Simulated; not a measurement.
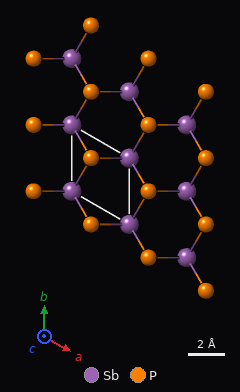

Starting structure of crystalline SbP (a generated structure, set up in P-6m2). The picture is a ball-and-stick view of the cell of the calculation, repeated 2 × 2 × 1 with one cell outlined, seen along the c axis.

These are results of DFT PBEsol, scalar-relativistic, plane waves, PAW, not measurements.

Input
```yaml
crystal:
  lattice:
    - [3.6853336103, 0.0, 0.0]
    - [-1.8426668051, 3.1915925279, 0.0]
    - [0.0, 0.0, 3.6490085283]
  atoms:
    - { symbol: Sb, position: [0.0, 0.0, 0.0] }
    - { symbol: P, position: [0.3333333333, 0.6666666667, 0.5] }
basis:
  ecutwfc: 420
kpoints:
  mp_grid: { grid: [15, 15, 12] }
hamiltonian:
  xc: pbesol
scf:
  occupations: { method: gaussian, width: 0.1 }
output:
  forces: true
  stress: true
  eigenvalues: true
relax:
  adjacent_minimum: "off"
  f_tol: 0.005
  max_steps: 80
  cell: { stress_tol: 0.05 }
```

**What does the optimiser find from here?**

The atoms keep their places relative to the cell (all moves are under 0.005 Å). The volume changes by +0.5 %, with a = b 3.685 → 3.703 Å (+0.5 %), c 3.649 → 3.633 Å (−0.4 %). The space group stays P-6m2 (No. 187). The energy falls by 0.5 meV per atom in 3 accepted moves (5 points after the start). All forces vanish by symmetry, so only the cell relaxes. The pressure goes from 0.23 to 0.00 GPa. The line search rejected the trial step at point 1 of the run. The SCF was repeated once at an unchanged geometry on a basis and grid sized afresh for the cell, which shifted the energy by less than 0.05 meV per atom at most. The run took about 70 core-seconds on a shared host.

Final geometry:

```
CELL_PARAMETERS angstrom
3.70324 0.00000 0.00000
-1.85162 3.20710 0.00000
0.00000 0.00000 3.63310
ATOMIC_POSITIONS crystal
Sb 0.00000 0.00000 0.00000
P 0.33333 0.66667 0.50000
```
